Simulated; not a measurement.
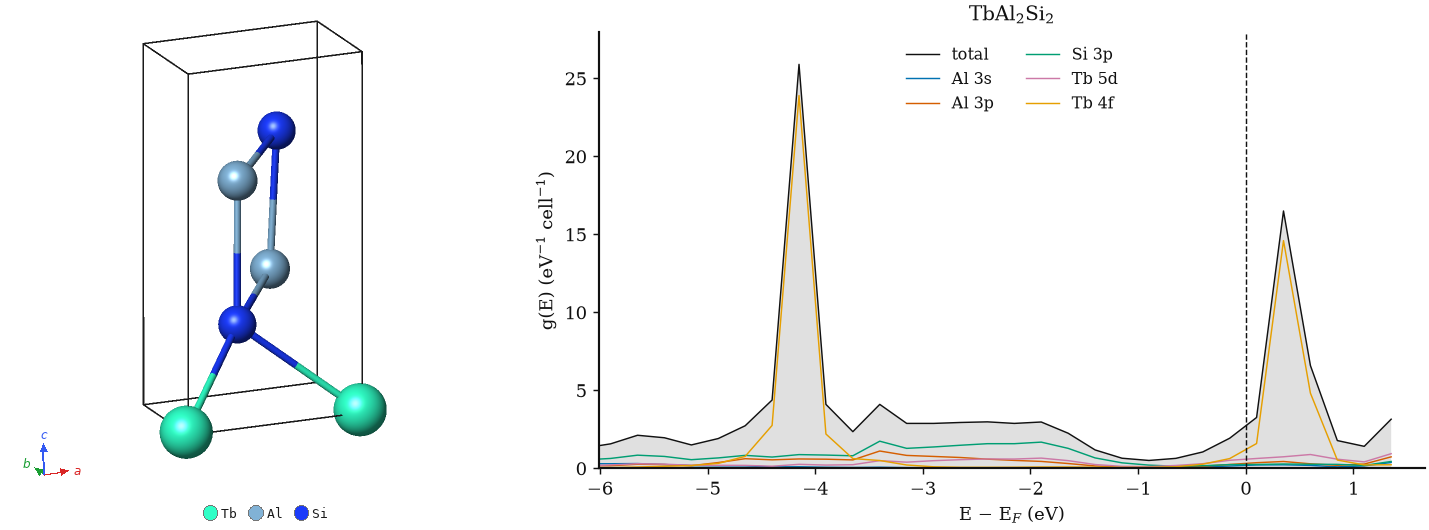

Density of states, beside the structure. Energies are counted from the Fermi level. The partial curves are projected on Löwdin-orthogonalised atomic shells.

Structure: TbAl₂Si₂, space group P1 (No. 1), 5 atoms in the cell, a distorted cell; a = 4.09 Å, b = 4.03 Å, c = 6.44 Å, α = 89.21°, β = 89.80°, γ = 60.90°.

Method: DFT with r2SCAN, PAW plane waves, Ueff = 2.47 eV on Tb f, no spin polarisation, 5×5×3 k mesh, 500 eV cutoff.

Metal or insulator, and how many states lie at the Fermi level?

It is a metal. The density of states at the Fermi level isn't well fixed here: it changes fast, and within 0.3 eV it runs from 1.4 to 14 per eV and cell.

Where is the tallest peak in the window, and which states make it?

The tallest peak in the window is at −4.2 eV; by projected weight it is Tb 4f almost alone.

Where is the centre of the Tb 4f band?

Over the range shown, the centre of the Tb 4f weight lies 2.2 eV below the Fermi level, and about 60 % of the shell is filled.

The open f shell carries no moment in this run, so this isn't likely the ground state. This magnetic state lies 1186 meV an atom above the lowest one found. The atoms aren't at rest in this cell (largest force 1.9 eV/Å), so the relaxed material can differ. The cell is at 9 GPa in this functional. Spin-orbit coupling is left out, which matters for Tb.

Run time: the run behind this (5 atoms in its input) needed 15 min on one thread of Arm Neoverse V1, with a peak memory of 0.65 GiB. Launch command: `dft run input.yaml --threads 1 --pin off --max-ram 2560MiB --backend cpu --events-out ev --progress --plain --runs-dir out`. The host was shared, so the time is rough. The program was a development build.
